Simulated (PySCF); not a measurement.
**SnCl⁺: the SCF solver's settings**

Aim: find out which solver settings change the answer for SnCl⁺.

The runs use PySCF 2.14.0; method and basis as typed in the scripts.

1 further run of the same task is left out (it didn't finish).

## (1) The system as given

SnCl⁺: 2 atoms, charge 1, spin multiplicity 1.

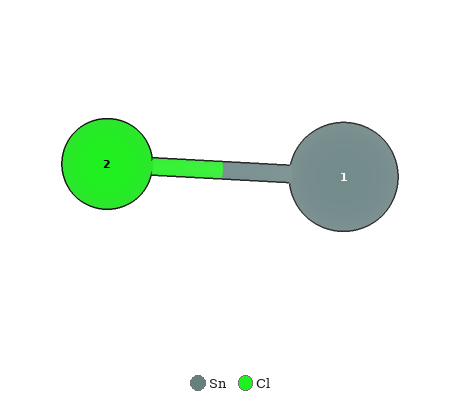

The starting geometry (tin teal, chlorine green); atoms are numbered from 1 in the order of the file.

## (2) Base script

input.py reads:

```python
from pyscf import gto, dft
from pyscf.prop.polarizability import uhf as pol

mol = gto.M(
    atom='Sn 0 0 0; Cl 0 0 2.541',
    basis='def2-svpd',
    ecp={'Sn': 'def2-svpd'},
    charge=1,
    spin=0,
    verbose=3,
)
mf = dft.UKS(mol, xc='b3lyp')
mf.kernel()
print('polarizability (a.u.)')
print(pol.Polarizability(mf).polarizability().round(4))
mf.dip_moment()
print('orbital energies (hartree):', [e[max(0, n-3):n+3].round(4) for e, n in zip(mf.mo_energy, mol.nelec)])
```

On the command line:

```
> OMP_NUM_THREADS=1 python input.py
```

Its log is not repeated here.

It gives: E(SCF) = -674.207097 Eh, α(xx, yy, zz) = 33.5, 33.5, 69.8 bohr³.

The bond length is a typed value, not an optimised one. The dipole of an ion depends on the origin.

## (3) Initial guess sap

Run 1 changes initial guess: minao → sap.

input.py: that of step 2 with these lines changed.

```diff
@@ -12,2 +12,3 @@
 mf = dft.UKS(mol, xc='b3lyp')
+mf.init_guess = 'sap'
 mf.kernel()
```

On the command line:

```
> OMP_NUM_THREADS=1 python input.py
```

Standard output:

```text
Found SAP basis sapgrasplarge

WARN: SAP basis coefficients must be equal or closeto total electronic charge: -67.0 !≃ 38
Check fails with value 29.0

converged SCF energy = -674.207097476322  <S^2> = 1.1340262e-11  2S+1 = 1
polarizability (a.u.)
[[33.4883 -0.      0.    ]
 [-0.     33.4883  0.    ]
 [ 0.      0.     69.8119]]

WARN: System has nonzero charge 1; the dipole moment is origin-dependent.
Location of origin: [0. 0. 0.]

Dipole moment(X, Y, Z, Debye): -0.00000, -0.00000, -1.33761
orbital energies (hartree): [array([-0.5386, -0.5145, -0.5145, -0.3582, -0.3582, -0.2785]), array([-0.5386, -0.5145, -0.5145, -0.3582, -0.3582, -0.2785])]
```

Wall time 15 s (1 thread of Arm Neoverse N1, shared host).

Outcome: E(SCF) = -674.207097 Eh (no change), α(xx, yy, zz) = 33.5, 33.5, 69.8 bohr³.

## (4) Second-order solver on

Run 2 changes second-order solver: off → on.

input.py: that of step 2 with these lines changed.

```diff
@@ -12,2 +12,3 @@
 mf = dft.UKS(mol, xc='b3lyp')
+mf = mf.newton()
 mf.kernel()
```

On the command line:

```
> OMP_NUM_THREADS=1 python input.py
```

Standard output:

```text
converged SCF energy = -674.207097476242  <S^2> = 1.5522872e-10  2S+1 = 1
polarizability (a.u.)
[[33.4884 -0.      0.    ]
 [-0.     33.4884 -0.    ]
 [ 0.     -0.     69.8119]]

WARN: System has nonzero charge 1; the dipole moment is origin-dependent.
Location of origin: [0. 0. 0.]

Dipole moment(X, Y, Z, Debye):  0.00000, -0.00000, -1.33747
orbital energies (hartree): [array([-0.5386, -0.5145, -0.5145, -0.3582, -0.3582, -0.2785]), array([-0.5386, -0.5145, -0.5145, -0.3582, -0.3582, -0.2785])]
```

It took 32 s on 1 thread of Arm Neoverse N1, shared host; peak memory 0.28 GiB.

Outcome: E(SCF) = -674.207097 Eh (no change), α(xx, yy, zz) = 33.5, 33.5, 69.8 bohr³.

## (5) Convergence threshold 1e-07 hartree

Run 3 changes convergence threshold: default → 1e-07 hartree.

input.py: that of step 2 with these lines changed.

```diff
@@ -12,2 +12,3 @@
 mf = dft.UKS(mol, xc='b3lyp')
+mf.conv_tol = 1e-07
 mf.kernel()
```

On the command line:

```
> OMP_NUM_THREADS=1 python input.py
```

Standard output:

```text
converged SCF energy = -674.207097471758  <S^2> = 6.3593575e-13  2S+1 = 1
polarizability (a.u.)
[[33.4893  0.      0.    ]
 [ 0.     33.4893  0.    ]
 [ 0.      0.     69.8161]]

WARN: System has nonzero charge 1; the dipole moment is origin-dependent.
Location of origin: [0. 0. 0.]

Dipole moment(X, Y, Z, Debye): -0.00000, -0.00000, -1.33613
orbital energies (hartree): [array([-0.5386, -0.5145, -0.5145, -0.3582, -0.3582, -0.2785]), array([-0.5386, -0.5145, -0.5145, -0.3582, -0.3582, -0.2785])]
```

Run time: 14 s. Hardware: 1 thread of Arm Neoverse N1, shared host.

This run: E(SCF) = -674.207097 Eh (no change), α(xx, yy, zz) = 33.5, 33.5, 69.8 bohr³.

## (6) Convergence threshold 1e-16 hartree

Run 4 changes convergence threshold: default → 1e-16 hartree.

input.py: that of step 2 with these lines changed.

```diff
@@ -12,2 +12,3 @@
 mf = dft.UKS(mol, xc='b3lyp')
+mf.conv_tol = 1e-16
 mf.kernel()
```

On the command line:

```
> OMP_NUM_THREADS=1 python input.py
```

Standard output:

```text
converged SCF energy = -674.207097476342  <S^2> = -7.1054274e-15  2S+1 = 1
polarizability (a.u.)
[[33.4884  0.     -0.    ]
 [ 0.     33.4884  0.    ]
 [-0.      0.     69.8121]]

WARN: System has nonzero charge 1; the dipole moment is origin-dependent.
Location of origin: [0. 0. 0.]

Dipole moment(X, Y, Z, Debye): -0.00000,  0.00000, -1.33752
orbital energies (hartree): [array([-0.5386, -0.5145, -0.5145, -0.3582, -0.3582, -0.2785]), array([-0.5386, -0.5145, -0.5145, -0.3582, -0.3582, -0.2785])]
```

Run time: 20 s. Hardware: 1 thread of Arm Neoverse N1, shared host.

This run: E(SCF) = -674.207097 Eh (no change), α(xx, yy, zz) = 33.5, 33.5, 69.8 bohr³.

## (7) Side by side

```tsv
run	E(SCF) (hartree)	from base (eV)	after the SCF
base	-674.207097	0	mean α 45.6 bohr³
initial guess sap	-674.207097	0.0000	mean α 45.6 bohr³
second-order solver on	-674.207097	0.0000	mean α 45.6 bohr³
convergence threshold 1e-07 hartree	-674.207097	0.0000	mean α 45.6 bohr³
convergence threshold 1e-16 hartree	-674.207097	0.0000	mean α 45.6 bohr³
```

Wall time on 1 thread of Arm Neoverse N1, shared host, start-up included: base 14 s; initial guess sap 15 s; second-order solver on 32 s; convergence threshold 1e-07 hartree 14 s; convergence threshold 1e-16 hartree 20 s.

**Reading.** With initial guess sap or second-order solver on or convergence threshold 1e-07 hartree or convergence threshold 1e-16 hartree the SCF ends at the base energy.
